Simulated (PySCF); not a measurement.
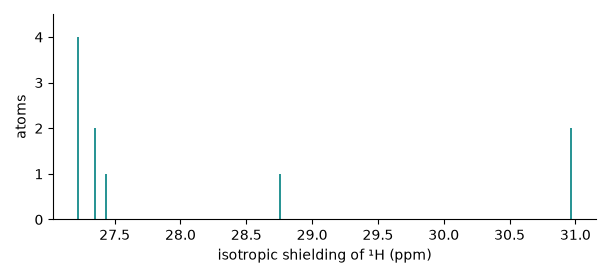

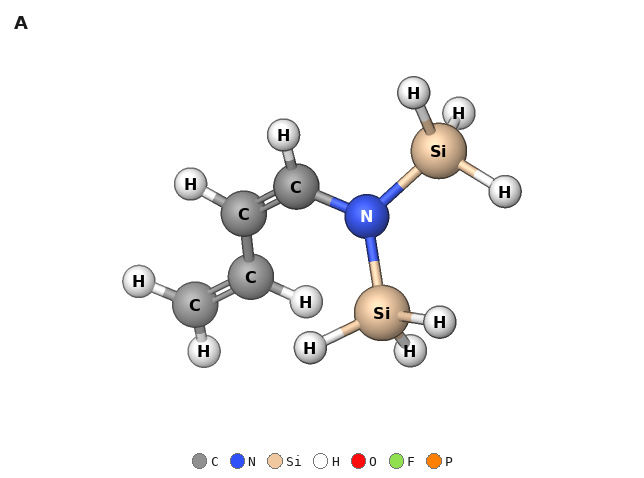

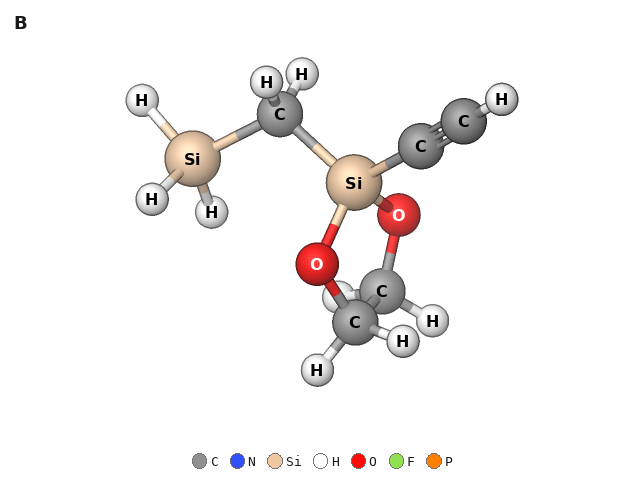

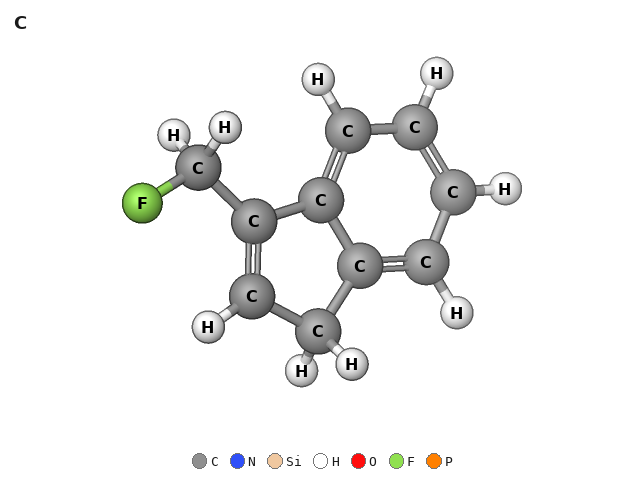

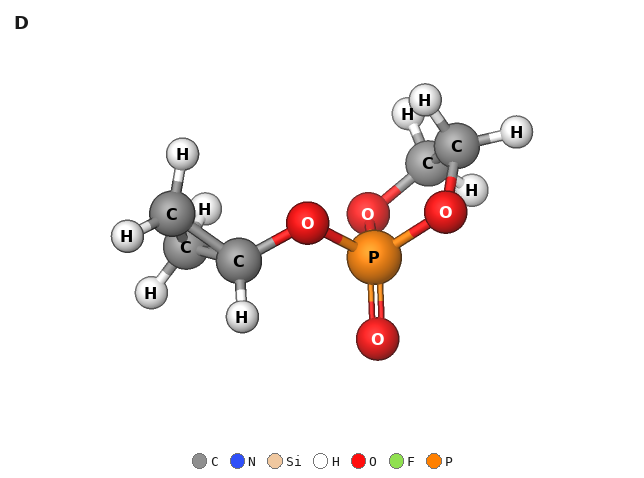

The sticks are computed shieldings of one of the molecules, for one fixed geometry (PBE0-D3(BJ)/def2-SVP) with near-equal lines merged to their mean. Low shielding means a high chemical shift. Method: GIAO PBE0/pcSseg-1 NMR shielding, non-relativistic, IEF-PCM benzene (PySCF 2.14.0).

**Match the spectrum to a structure.**

B, `C#C[Si]1(C[SiH3])OCCO1`. Its 10 H atoms give lines at 27.22 (4 atoms), 27.35 (2 atoms), 27.43, 28.76, 30.97 (2 atoms) ppm.

Timing: 4 timed runs behind this (PBE0/pcSseg-1 NMR shielding; inputs of 18 to 20 atoms) took 35 to 66 s of wall time each, on one thread of Arm Neoverse V2 or Intel Xeon Platinum 8488C. The hosts were shared with other jobs, which can slow a run.
